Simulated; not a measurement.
# Simulated STM of Au(100)-c(2x2)-Cl, top site

What would an STM show on Au(100)-c(2x2)-Cl, top site at several biases?

Main program and level: unnamed code; plane-wave DFT, PBE, built-in PAW, in the first sound run; inputs show where later runs differ.

**1. The structure**

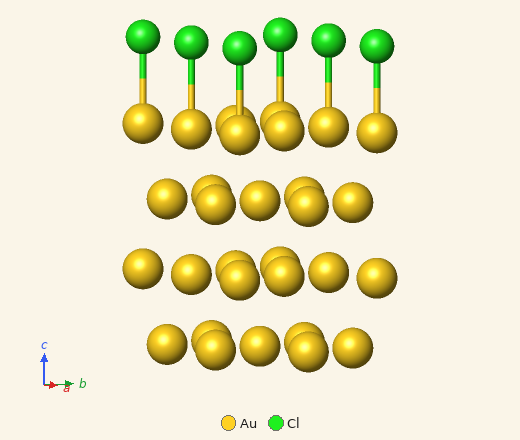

The starting structure, seen from the side, with the c axis up (gold yellow, chlorine green). 2×1×1 cells are drawn. Some periodic images of atoms are drawn too.

The cell holds 9 atoms: 8 Au and 1 Cl. Cell: a = 4.080 Å, b = 4.080 Å, c = 25.547 Å, α = 90.0°, β = 90.0°, γ = 90.0°. Vacuum lies along c.

**2. Relaxation**

The structure is relaxed first, because levels and dipoles at a surface follow the positions of the outer atoms.

The input, input.yaml:

```yaml
crystal:
  lattice:
    - [4.08, 0.0, 0.0]
    - [0.0, 4.08, 0.0]
    - [0.0, 0.0, 25.5471332885]
  atoms:
    - { symbol: Au, position: [0.0, 0.5, 0.3327183486] }
    - { symbol: Au, position: [0.5, 0.0, 0.3327183486] }
    - { symbol: Au, position: [0.0, 0.0, 0.4125707523] }
    - { symbol: Au, position: [0.5, 0.5, 0.4125707523] }
    - { symbol: Au, position: [0.0, 0.5, 0.492423156] }
    - { symbol: Au, position: [0.5, 0.0, 0.492423156] }
    - { symbol: Au, position: [0.0, 0.0, 0.5722755596] }
    - { symbol: Au, position: [0.5, 0.5, 0.5722755596] }
    - { symbol: Cl, position: [0.0, 0.0, 0.6672816514] }
kpoints:
  mp_grid: { grid: [7, 7, 1] }
hamiltonian:
  xc: pbe
scf:
  occupations: { method: fermi_dirac, width: 0.1 }
  convergence: { dr2_threshold: 1.0e-08 }
efield:
  axis: 3
  dipole_correction: true
  ramp_position: 0.97
  ramp_width: 0.06
relax:
  f_tol: 0.015
  max_steps: 90
  constraints: [{ sites: [0, 1, 2, 3] }]
output:
  write_potential: true
  write_density: true
  volumetric_format: npy
```

On the command line:

```sh
dft run input.yaml --threads 4 --pin off --max-ram 6144MiB --backend cpu --events-out ev --progress --plain --runs-dir out
```

Numbers of over 12 decimals in the logs are rounded to 6 here.

The program printed:

```text
Engine: dft, aarch64-unknown-linux-gnu
Pseudopotentials: kind: paw
Pseudopotential: Au, paw, valence charge 19, recommended cutoff 420 eV (normal), Au.paw
Pseudopotential: Cl, paw, valence charge 7, recommended cutoff 420 eV (normal), Cl.paw
Functional definition: PBE
  parameter kappa = 0.804
  parameter beta = 0.066725
  exchange = pbe_x(kappa = kappa, mu = beta*pi^2/3)
  correlation = pbe_c(beta = beta)
Crystal: 9 atoms, lattice volume = 425.268 Å³
Basis set: ecut = 420 eV, 8341 PW (Γ), exchange–correlation on 60×60×360 points (8 copies of the dense FFT grid, shifted against one another)
Bands: 96, of which v1, the nominal top of the filled ones, is band 80 counted from 1 (79 counted from 0)
Symmetry: 8 space group operations
Space group: P4mm (ITA 99), of the structure as read, at distance tolerance 7.5e-5 Å
k-points: 10 of 49
Non-local potential: Au, projectors of the file, l = 0: 3, l = 1: 2, l = 2: 2, l = 3: 1
Non-local potential: Cl, projectors of the file, l = 0: 2, l = 1: 2, l = 2: 2
PAW form: soft (Blöchl's): semilocal exchange-correlation on the pseudo side does not see the compensation charge
PAW one-centre angular grid: Au, 590 points (default); XC on 64 Gauss nodes
PAW one-centre angular grid: Cl, 110 points (default); XC on 64 Gauss nodes
Initial density: superposition of atomic densities (neutral atoms: chi_scale 0, normalization atom), corrected by the library's trained network
Initial wavefunctions: pseudopotential atomic-orbital guess
Functional: x = pbe(κ = 0.804, μ = 0.219515), c = pbe(β = 0.066725)
SCF iter   1: F=—  HF=-106272.918688 eV  |F-HF|=—  |Δ(HF+E_count)|=         —  Δρ=3.00e-3  dr2=4.01e-1  ethr=1.77e-3  p=-0.205 e·Å  D=-8.74e-2 V/Å  ΔV_dip=2.23 eV  dr2_dipole=6.36e-3  V_vac-E_F(+/−)=7.05/4.82 eV  ⟨swp⟩=8.9  Hψ=4509  notcnv=0  defer=30
efield: sawtooth ramp at fractional position 0.9700 (set: `efield.ramp_position`, or a place that a band, a saddle search or an elastic batch's reference lends), width 0.0600; the density the first Hamiltonian is built on has a dipole p = -0.205 e·Å; the dipole correction subtracts the counter field D = -8.74e-2 V/Å, which shifts the + side's vacuum level by +2.23 eV against the − side's; the planar-averaged density in the ramp window peaks in size at 9.5e-6 e/Å³
preconditioner: auto → LDOS  [metal: Δε(μ)=0.196 eV  Ē_g=9.189 eV  σ=0.100 eV  W_gap=0.44  n_scr=106 (ndim 8)  ℏωp=17.6 eV  f_vac=0.576  D(μ)=2.26/eV (n_scr^D=6)  β→1.0]
SCF iter   2: F=—  HF=-106272.914288 eV  |F-HF|=—  |Δ(HF+E_count)|=   4.40e-3  Δρ=2.48e-3  dr2=1.88e-1  ethr=2.52e-4  p=-0.201 e·Å  D=-8.55e-2 V/Å  ΔV_dip=2.18 eV  dr2_dipole=5.29e-4  V_vac-E_F(+/−)=7.43/5.25 eV  ⟨swp⟩=2.4  Hψ=1549  notcnv=0  defer=68
SCF iter   3: F=—  HF=-106272.892405 eV  |F-HF|=—  |Δ(HF+E_count)|=   2.19e-2  Δρ=4.71e-4  dr2=1.39e-3  ethr=1.19e-4  p=-0.208 e·Å  D=-8.84e-2 V/Å  ΔV_dip=2.26 eV  dr2_dipole=3.14e-5  V_vac-E_F(+/−)=7.34/5.08 eV  ⟨swp⟩=2.0  Hψ=1257  notcnv=0  defer=68
SCF iter   4: F=—  HF=-106272.892670 eV  |F-HF|=—  |Δ(HF+E_count)|=   2.65e-4  Δρ=2.09e-4  dr2=3.43e-4  ethr=8.72e-7  p=-0.206 e·Å  D=-8.78e-2 V/Å  ΔV_dip=2.24 eV  dr2_dipole=1.51e-5  V_vac-E_F(+/−)=7.34/5.09 eV  ⟨swp⟩=3.0  Hψ=1999  notcnv=0  defer=68
SCF iter   5: F=—  HF=-106272.892640 eV  |F-HF|=—  |Δ(HF+E_count)|=   2.96e-5  Δρ=5.36e-5  dr2=1.07e-5  ethr=2.16e-7  p=-0.207 e·Å  D=-8.81e-2 V/Å  ΔV_dip=2.25 eV  dr2_dipole=6.49e-8  V_vac-E_F(+/−)=7.34/5.09 eV  ⟨swp⟩=2.2  Hψ=1435  notcnv=0  defer=68
SCF iter   6: F=—  HF=-106272.893058 eV  |F-HF|=—  |Δ(HF+E_count)|=   4.18e-4  Δρ=1.91e-5  dr2=1.83e-6  ethr=6.71e-9  p=-0.207 e·Å  D=-8.81e-2 V/Å  ΔV_dip=2.25 eV  dr2_dipole=3.94e-8  V_vac-E_F(+/−)=7.34/5.09 eV  ⟨swp⟩=3.3  Hψ=2091  notcnv=0  defer=68
SCF iter   7: F=—  HF=-106272.893059 eV  |F-HF|=—  |Δ(HF+E_count)|=   1.21e-6  Δρ=6.03e-6  dr2=1.98e-7  ethr=1.15e-9  p=-0.207 e·Å  D=-8.81e-2 V/Å  ΔV_dip=2.25 eV  dr2_dipole=3.74e-9  V_vac-E_F(+/−)=7.34/5.09 eV  ⟨swp⟩=2.0  Hψ=1360  notcnv=0  defer=68
SCF iter   8: F=—  HF=-106272.893059 eV  |F-HF|=—  |Δ(HF+E_count)|=   2.34e-7  Δρ=1.51e-6  dr2=1.25e-8  ethr=1.25e-10  p=-0.207 e·Å  D=-8.81e-2 V/Å  ΔV_dip=2.25 eV  dr2_dipole=1.36e-9  V_vac-E_F(+/−)=7.34/5.09 eV  ⟨swp⟩=2.1  Hψ=1411  notcnv=0  defer=68
SCF iter   9: F=-106272.893059 eV  HF=-106272.893059 eV  |F-HF|=7.28e-9  |Δ(HF+E_count)|=   2.04e-8  Δρ=4.10e-7  dr2=7.94e-10  ethr=6.29e-12  p=-0.207 e·Å  D=-8.81e-2 V/Å  ΔV_dip=2.25 eV  dr2_dipole=1.83e-11  V_vac-E_F(+/−)=7.34/5.09 eV  ⟨swp⟩=10.1  Hψ=6544  notcnv=0
SCF 1 converged in 9 iterations: F = -106272.893059 eV  dr2 = 7.94e-10
  greatest PAW one-centre occupation: 1.000 electrons in one spin orbital (limit 2), on the Au atom at site 6 (counted from 0), in its partial waves of l = 0
relax step   1: F+E_penalty+E_count = -106272.89305930 eV  Δ(F+E_penalty+E_count) = +0.000e0 eV  max|allowed force component| = 1.153e0 eV/Å  Δτ_max = 0.0000 Å  (9 SCF iters, accepted)
Initial density: handed on by an earlier stage of this run
Initial wavefunctions: those handed on with the density
iter 1 solved again at ethr=3.18e-4 eV; its pass at ethr=3.10e-3 eV (dr2=5.06e-1 eV) is discarded
SCF iter   1: F=—  HF=-106273.071365 eV  |F-HF|=—  |Δ(HF+E_count)|=         —  Δρ=6.31e-3  dr2=4.97e-1  ethr=3.18e-4  p=-0.207 e·Å  D=-8.81e-2 V/Å  ΔV_dip=2.25 eV  dr2_dipole=1.37e-1  V_vac-E_F(+/−)=7.31/5.06 eV  ⟨swp⟩=1.5  Hψ=3949  notcnv=0  defer=61
efield: sawtooth ramp at fractional position 0.9700 (set: `efield.ramp_position`, or a place that a band, a saddle search or an elastic batch's reference lends), width 0.0600; the density the first Hamiltonian is built on has a dipole p = -0.207 e·Å; the dipole correction subtracts the counter field D = -8.81e-2 V/Å, which shifts the + side's vacuum level by +2.25 eV against the − side's; the planar-averaged density in the ramp window peaks in size at 2.0e-5 e/Å³
preconditioner: auto → LDOS  [metal: Δε(μ)=0.179 eV  Ē_g=9.185 eV  σ=0.100 eV  W_gap=0.41  n_scr=106 (ndim 8)  ℏωp=17.6 eV  f_vac=0.571  D(μ)=2.56/eV (n_scr^D=8)  β→1.0]
SCF iter   2: F=—  HF=-106273.065565 eV  |F-HF|=—  |Δ(HF+E_count)|=   5.80e-3  Δρ=4.21e-3  dr2=2.36e-1  ethr=3.12e-4  p=-0.177 e·Å  D=-7.52e-2 V/Å  ΔV_dip=1.92 eV  dr2_dipole=1.69e-2  V_vac-E_F(+/−)=7.00/5.08 eV  ⟨swp⟩=2.4  Hψ=1479  notcnv=0  defer=61
SCF iter   3: F=—  HF=-106273.018377 eV  |F-HF|=—  |Δ(HF+E_count)|=   4.72e-2  Δρ=1.23e-3  dr2=1.20e-2  ethr=1.48e-4  p=-0.176 e·Å  D=-7.49e-2 V/Å  ΔV_dip=1.91 eV  dr2_dipole=1.57e-6  V_vac-E_F(+/−)=7.01/5.09 eV  ⟨swp⟩=2.0  Hψ=1687  notcnv=0  defer=70
[...]
SCF iter   3: F=—  HF=-106273.018235 eV  |F-HF|=—  |Δ(HF+E_count)|=   2.35e-3  Δρ=2.47e-4  dr2=3.54e-4  ethr=5.20e-6  p=-0.182 e·Å  D=-7.76e-2 V/Å  ΔV_dip=1.98 eV  dr2_dipole=2.66e-5  V_vac-E_F(+/−)=7.07/5.08 eV  ⟨swp⟩=3.0  Hψ=1477  notcnv=0  defer=70
SCF iter   4: F=—  HF=-106273.018146 eV  |F-HF|=—  |Δ(HF+E_count)|=   8.95e-5  Δρ=5.30e-5  dr2=2.34e-5  ethr=2.23e-7  p=-0.183 e·Å  D=-7.78e-2 V/Å  ΔV_dip=1.99 eV  dr2_dipole=1.72e-6  V_vac-E_F(+/−)=7.07/5.08 eV  ⟨swp⟩=2.8  Hψ=1662  notcnv=0  defer=70
SCF iter   5: F=—  HF=-106273.018161 eV  |F-HF|=—  |Δ(HF+E_count)|=   1.48e-5  Δρ=1.06e-5  dr2=2.67e-7  ethr=1.47e-8  p=-0.183 e·Å  D=-7.79e-2 V/Å  ΔV_dip=1.99 eV  dr2_dipole=3.54e-10  V_vac-E_F(+/−)=7.07/5.08 eV  ⟨swp⟩=2.3  Hψ=1484  notcnv=0  defer=70
SCF iter   6: F=—  HF=-106273.018600 eV  |F-HF|=—  |Δ(HF+E_count)|=   4.39e-4  Δρ=3.89e-6  dr2=4.07e-8  ethr=1.68e-10  p=-0.183 e·Å  D=-7.79e-2 V/Å  ΔV_dip=1.99 eV  dr2_dipole=2.53e-10  V_vac-E_F(+/−)=7.07/5.08 eV  ⟨swp⟩=3.1  Hψ=1838  notcnv=0  defer=70
SCF iter   7: F=-106273.018600 eV  HF=-106273.018600 eV  |F-HF|=5.12e-8  |Δ(HF+E_count)|=   3.10e-7  Δρ=1.04e-6  dr2=4.09e-9  ethr=6.29e-12  p=-0.183 e·Å  D=-7.79e-2 V/Å  ΔV_dip=1.99 eV  dr2_dipole=1.62e-10  V_vac-E_F(+/−)=7.07/5.08 eV  ⟨swp⟩=10.7  Hψ=6913  notcnv=0
SCF 3 converged in 7 iterations: F = -106273.018600 eV  dr2 = 4.09e-9
relax step   3: F+E_penalty+E_count = -106273.01860022 eV  Δ(F+E_penalty+E_count) = -3.207e-3 eV  max|allowed force component| = 4.305e-2 eV/Å  Δτ_max = 0.0480 Å  (7 SCF iters, accepted)
[...]
relax step   4: F+E_penalty+E_count = -106273.01890487 eV  Δ(F+E_penalty+E_count) = -3.047e-4 eV  max|allowed force component| = 1.777e-2 eV/Å  Δτ_max = 0.0104 Å  (5 SCF iters, accepted)
SCF iter   1: F=—  HF=-106273.018490 eV  |F-HF|=—  |Δ(HF+E_count)|=         —  Δρ=1.08e-4  dr2=3.50e-5  ethr=2.73e-7  p=-0.183 e·Å  D=-7.78e-2 V/Å  ΔV_dip=1.99 eV  dr2_dipole=9.07e-8  V_vac-E_F(+/−)=7.07/5.08 eV  ⟨swp⟩=2.9  Hψ=1880  notcnv=0  defer=71
efield: sawtooth ramp at fractional position 0.9700 (set: `efield.ramp_position`, or a place that a band, a saddle search or an elastic batch's reference lends), width 0.0600; the density the first Hamiltonian is built on has a dipole p = -0.183 e·Å; the dipole correction subtracts the counter field D = -7.78e-2 V/Å, which shifts the + side's vacuum level by +1.99 eV against the − side's; the planar-averaged density in the ramp window peaks in size at 1.9e-5 e/Å³
preconditioner: auto → LDOS  [insulator: Δε(μ)=0.227 eV  Ē_g=9.153 eV  σ=0.100 eV  W_gap=0.51  n_scr=106 (ndim 8)  ℏωp=17.6 eV  f_vac=0.570  D(μ)=2.32/eV (n_scr^D=8)  ε∞_Penn≈4.7  β→1.0]
SCF iter   2: F=—  HF=-106273.018523 eV  |F-HF|=—  |Δ(HF+E_count)|=   3.36e-5  Δρ=5.69e-5  dr2=2.09e-5  ethr=2.20e-8  p=-0.183 e·Å  D=-7.79e-2 V/Å  ΔV_dip=1.99 eV  dr2_dipole=4.29e-7  V_vac-E_F(+/−)=7.07/5.08 eV  ⟨swp⟩=2.9  Hψ=1979  notcnv=0  defer=71
SCF iter   3: F=—  HF=-106273.018500 eV  |F-HF|=—  |Δ(HF+E_count)|=   2.32e-5  Δρ=1.21e-5  dr2=7.34e-7  ethr=1.31e-8  p=-0.183 e·Å  D=-7.78e-2 V/Å  ΔV_dip=1.99 eV  dr2_dipole=4.82e-8  V_vac-E_F(+/−)=7.07/5.08 eV  ⟨swp⟩=2.2  Hψ=1398  notcnv=0  defer=71
SCF iter   4: F=—  HF=-106273.018925 eV  |F-HF|=—  |Δ(HF+E_count)|=   4.25e-4  Δρ=2.27e-6  dr2=1.75e-8  ethr=4.62e-10  p=-0.183 e·Å  D=-7.78e-2 V/Å  ΔV_dip=1.99 eV  dr2_dipole=1.82e-9  V_vac-E_F(+/−)=7.07/5.08 eV  ⟨swp⟩=3.0  Hψ=1623  notcnv=0  defer=71
SCF iter   5: F=-106273.018925 eV  HF=-106273.018925 eV  |F-HF|=5.37e-9  |Δ(HF+E_count)|=   1.45e-8  Δρ=6.44e-7  dr2=2.67e-9  ethr=6.29e-12  p=-0.183 e·Å  D=-7.79e-2 V/Å  ΔV_dip=1.99 eV  dr2_dipole=9.84e-12  V_vac-E_F(+/−)=7.07/5.08 eV  ⟨swp⟩=10.0  Hψ=6720  notcnv=0
SCF 5 converged in 5 iterations: F = -106273.018925 eV  dr2 = 2.67e-9
relax step   5: F+E_penalty+E_count = -106273.01892516 eV  Δ(F+E_penalty+E_count) = -2.029e-5 eV  max|allowed force component| = 3.231e-3 eV/Å  Δτ_max = 0.0038 Å  (5 SCF iters, accepted)
NSCF: frozen V_eff on 10 k-points
the band table was solved once a step of the walk had ended and its energy, with any forces and stress, was formed, with the checks that follow a solve (5528 applications of the Hamiltonian). They found nothing against the state; the energy, forces and stress were not computed again (output.eigenvalues in the input reference)
WARN: The output density's exchange-correlation potential varies sharply where the density is thin. Do not read a vacuum level from v_tot or v_xc, or from such a field of the output density. On a cell that repeats whose density bears no net charge and no dipole along the vacuum's axis use v_es (v_loc + v_h of the components); under efield.dipole_correction with no amplitude use v_es + v_field, which holds any externa [...]
SCF converged after 5 iterations
Free energy (F): -106273.018925 eV
Harris-Foulkes:  -106273.018925 eV  (|F-HF|=5.37e-9)
Internal energy: -106272.938680 eV  (E = F + TS)
E sigma→0 (E₀):  -106272.978803 eV
Entropy (-TS):   -0.080245 eV (-8.916 meV/atom)
Fermi energy:    2.864650 eV
Dipole field:    D = -0.077854 V/Å  (p = -0.182971 e·Å, saw-weighted, corrected)
Work function:   Φ+ = 7.0703 eV   Φ− = 5.0814 eV
Levels:          The Fermi level and band energies are counted from a zero that moves with the ramp; work functions are not
--- Per-component energies (eV) ---
  E_band       = -4304.581004
  E_kinetic    = 4993.173461
  E_local      = -262267.305124  (includes V_loc(G=0)·N_el)
  E_nonlocal   = 624.676579
  E_hartree    = 128781.529580
  E_xc         = -1925.107592
  E_vxc        = -2315.294382  (∫ρ·V_xc dr)
  E_paw        = -78314.358685  (= ΣΔE_a)
  E_vpaw       = -2891.843140  (= ΣTr[D̂ρ^β])
  E_aug_tail   = 0.011640  (compensation charges beyond the density's cutoff)
  E_efield     = 0.007123  (sawtooth field / dipole correction)
  E_vefield    = -11.072108  (∫n·V_field dr)
  E_ewald      = 101834.434338
  E_smearing   = -0.080245  (= −TS)
  E_closure    = 0.000000  (closes the sum)
  Σ components = -106273.018925   (vs F -106273.018925, Δ=0.00e0)
--- Forces (eV/Å), atoms counted from 1 ---
  atom   1  Au    -0.00000000     0.00000000    -0.28646105
  atom   2  Au    -0.00000000     0.00000000    -0.28646105
  atom   3  Au    -0.00000000     0.00000000     0.28629213
  atom   4  Au     0.00000000     0.00000000     0.28416818
  atom   5  Au    -0.00000000     0.00000000     0.00198908
  atom   6  Au     0.00000000     0.00000000     0.00198908
  atom   7  Au     0.00000000     0.00000000    -0.00046176
  atom   8  Au    -0.00000000     0.00000000     0.00217899
  atom   9  Cl    -0.00000000     0.00000000    -0.00323142
  max |Σ_I F_I| component: 2.17e-6 eV/Å
--- Band table (eV; the first three rows and the last of 10) ---
  k-point 0: bands = [... 76 lower, 1.8720, 2.0165, 2.0165, 3.3782, 5.3733, 5.3733, 5.6427, 7.5921, ... 12 higher]
  k-point 1: bands = [... 76 lower, 1.8016, 2.0014, 2.0826, 3.7748, 3.8973, 5.5095, 5.9909, 6.0705, ... 12 higher]
  k-point 2: bands = [... 76 lower, 1.3738, 2.1236, 2.1243, 2.5231, 3.5732, 4.4824, 5.4232, 6.6599, ... 12 higher]
  k-point 9: bands = [... 76 lower, 1.9431, 2.1580, 2.9784, 3.0087, 3.3293, 3.7860, 3.8130, 4.4066, ... 12 higher]
--- Relaxed structure (5 steps of the walk, 5 accepted, 0 SCFs on fresh bases) ---
  F+E_penalty+E_count = -106273.01892516 eV   max|allowed force component| = 3.231e-3 eV/Å
  atoms:
    - { symbol: Au, position: [0.0, 0.5, 0.3327183486] }
    - { symbol: Au, position: [0.5, 0.0, 0.3327183486] }
    - { symbol: Au, position: [0.0, 0.0, 0.4125707523] }
    - { symbol: Au, position: [0.5, 0.5, 0.4125707523] }
    - { symbol: Au, position: [0, 0.5, 0.496817] }
    - { symbol: Au, position: [0.5, 0.0, 0.496817] }
    - { symbol: Au, position: [0, 0.0, 0.580048] }
    - { symbol: Au, position: [0.5, 0.5, 0.579387] }
    - { symbol: Cl, position: [0, 0.0, 0.670962] }
```

Elapsed: 50 s, on 4 threads of Arm Neoverse V2, shared host; peak memory 1.2 GiB; 3.3 min of CPU time.

This run has no spin polarisation although its electron count is odd.

Step by step:

| step | energy less that of the first step (eV) | largest force component (eV/Å) |
| --- | --- | --- |
| 1 | 0.0000 | 1.1529 |
| 2 | -0.1223 | 0.1578 |
| 3 | -0.1255 | 0.0430 |
| 4 | -0.1258 | 0.0178 |
| 5 | -0.1259 | 0.0032 |

The run keeps the 8 symmetry operations that it works with, so distortions that break them were not tested.

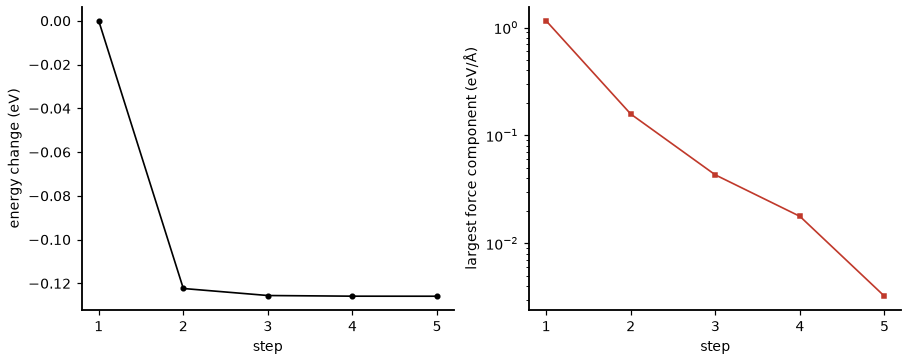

Energy and largest force along the relaxation.

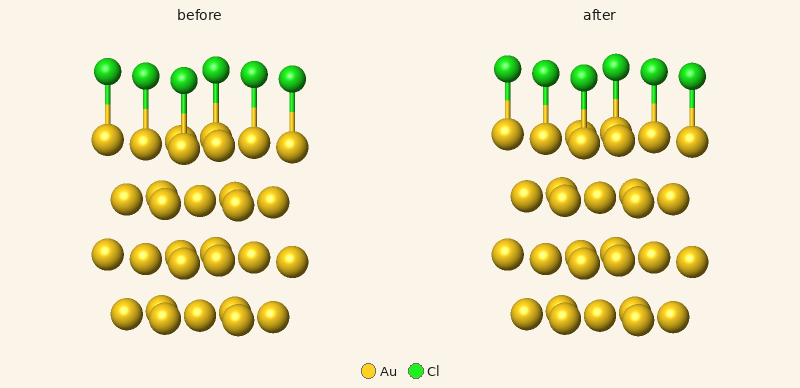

The structure before and after the relaxation, drawn at the same scale.

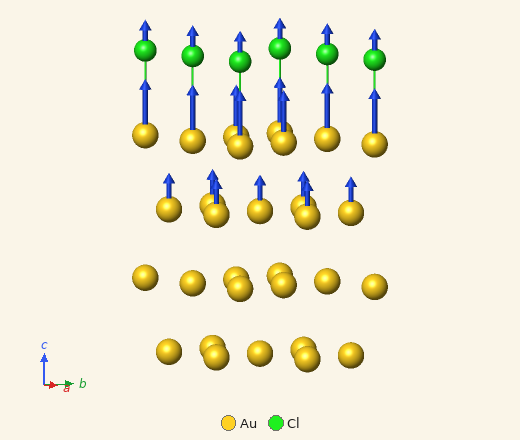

Displacements in the relaxation, exaggerated; the longest in the cell stands for 0.20 Å. 2×1×1 cells are drawn. Some periodic images of atoms are drawn too.

The atoms that moved most (Å):

| atom | dx | dy | dz | length |
| --- | --- | --- | --- | --- |
| Au7 | 0.000 | 0.000 | 0.199 | 0.199 |
| Au8 | 0.000 | 0.000 | 0.182 | 0.182 |
| Au5 | 0.000 | 0.000 | 0.112 | 0.112 |
| Au6 | 0.000 | 0.000 | 0.112 | 0.112 |
| Cl9 | 0.000 | 0.000 | 0.094 | 0.094 |

Final coordinates:

```cif
data_structure
_symmetry_space_group_name_H-M 'P 1'
_symmetry_Int_Tables_number 1
_cell_length_a 4.0800
_cell_length_b 4.0800
_cell_length_c 25.5471
_cell_angle_alpha 90.000
_cell_angle_beta 90.000
_cell_angle_gamma 90.000
_cell_volume 425.27
loop_
_atom_site_label
_atom_site_type_symbol
_atom_site_fract_x
_atom_site_fract_y
_atom_site_fract_z
_atom_site_occupancy
Au1 Au 0.00000 0.50000 0.33272 1
Au2 Au 0.50000 0.00000 0.33272 1
Au3 Au 0.00000 0.00000 0.41257 1
Au4 Au 0.50000 0.50000 0.41257 1
Au5 Au 0.00000 0.50000 0.49682 1
Au6 Au 0.50000 0.00000 0.49682 1
Au7 Au 0.00000 0.00000 0.58005 1
Au8 Au 0.50000 0.50000 0.57939 1
Cl9 Cl 0.00000 0.00000 0.67096 1
```

Numbers from this step:

- energy at zero smearing: -106272.9788 eV
- work function, upper face: 7.070 eV
- work function, lower face: 5.081 eV
- dipole along the normal: -0.1830 e·Å
- step between the vacuum levels: 1.989 eV

The relaxation took 5 steps and lowered the energy by 0.13 eV; the largest force on the free atoms ends at 0.0032 eV/Å.

The work function of the upper face is 7.07 eV.

(Part 1 of 3 ends here.)

[Logs are printed without paths, hosts, clocks, repeated set-up lines and the standing remarks that a program may print on its own settings, such as how far it seeks lower states.]

[Hosts, paths, dates, database ids (printed as entryN), source tags and the programs' standing remarks are cut or masked in the printed files.]
